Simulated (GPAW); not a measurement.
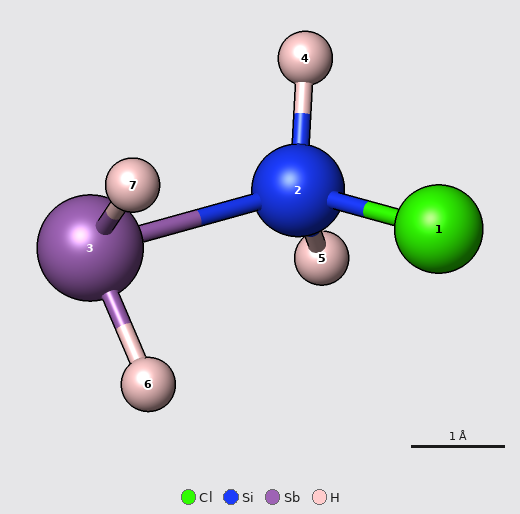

Figure 1. The input geometry (ball-and-stick view, seen at a tilt; atoms are numbered from 1 in the order of the input). Sticks mark near contacts.

Run report: SiSbH$_{4}$Cl, atomisation calculation

The run: atomisation calculation of SiSbH$_{4}$Cl, SMILES Cl[SiH2][SbH2]. Method and program: revPBE/plane waves, RKS, scalar-relativistic datasets (GPAW 26.7.0).

The geometry comes from this level: GFN2-xTB.

Input (ClH4SbSi_atomise.py)
```python
import numpy as np
from ase import Atoms
from ase.units import Bohr
from gpaw import GPAW, PW

positions_bohr = np.array(
              [[ -3.352658,  -2.089659,   0.877192],
               [ -1.042071,  -0.132999,  -1.426309],
               [  2.926392,   1.314890,   0.875680],
               [ -0.440382,  -1.783618,  -3.551797],
               [ -2.494155,   2.000067,  -2.398573],
               [  1.178736,   2.243502,   3.379567],
               [  3.224137,  -1.552164,   2.244258]])
system = Atoms("ClSiSbHHHH", positions=positions_bohr * Bohr)
system.center(vacuum=4.5)

calc = GPAW(mode=PW(400), symmetry="off", xc="revPBE", maxiter=100, txt="ClH4SbSi.txt")
system.calc = calc

e = system.get_potential_energy()
e_mol = {"revPBE": e}

e_atom = {}
for symbol in sorted(set(system.symbols)):
    atom = Atoms(symbol, cell=system.cell, pbc=system.pbc)
    atom.center()
    atom.calc = GPAW(mode={"name": "pw", "ecut": 400},
                     xc="revPBE",
                     maxiter=150,
                     symmetry="off",
                     hund=True,
                     txt=f'{symbol}_atom.txt')
    e = atom.get_potential_energy()
    e_atom[symbol] = {"revPBE": e}

atomisation = {xc: sum(e_atom[x][xc] for x in system.symbols) - e_mol[xc] for xc in e_mol}
for xc, de in atomisation.items():
    print(f'{xc:32} {de:9.3f} eV')
```

Machine: 1 thread of AMD EPYC (Zen 3), 189 GiB of memory available, shared host.

Command:
```bash
python ClH4SbSi_atomise.py > ClH4SbSi_atomise.log
```

Log
```
revPBE                              17.595 eV
```

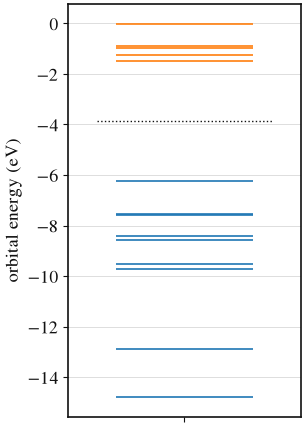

Figure 2. Orbital energies near the frontier; the dotted line parts filled from empty levels, and levels within 0.02 eV of each other stand side by side. Highest filled −6.26 eV, lowest empty −1.47 eV, 4.79 eV apart.

Key numbers

```csv
quantity,value
outcome,converged
energy relative to the program's reference atoms,−24.7141 eV
atomisation energy,17.595 eV
HOMO,−6.26 eV
LUMO,−1.47 eV
dipole moment,1.28 D
wall time,3.3 min
peak memory,1.3 GiB
```
